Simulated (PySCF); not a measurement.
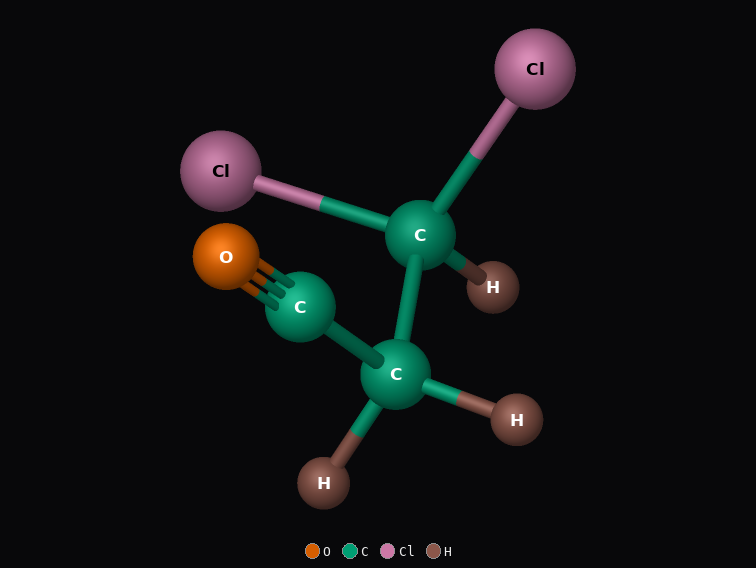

Ball-and-stick drawing of a structure.

Charge +1, singlet. The computed structure is the end point of a PBE0-D3(BJ)/def2-SVP optimisation. No frequency run is at hand to confirm it as a minimum.

Identify the structure.

The species is C3H3Cl2O(+). Its SMILES string is `[O+]#CCC(Cl)Cl`. It has no ring. Among its groups: C–Cl bond. This geometry has Cs symmetry. Coordination: 1 C linear; 2 C tetrahedral.

Timing: the PBE0-D3(BJ)/def2-SVP geometry optimisation behind this (9 atoms in its input) took 26 s of wall time on one thread (processor not recorded).
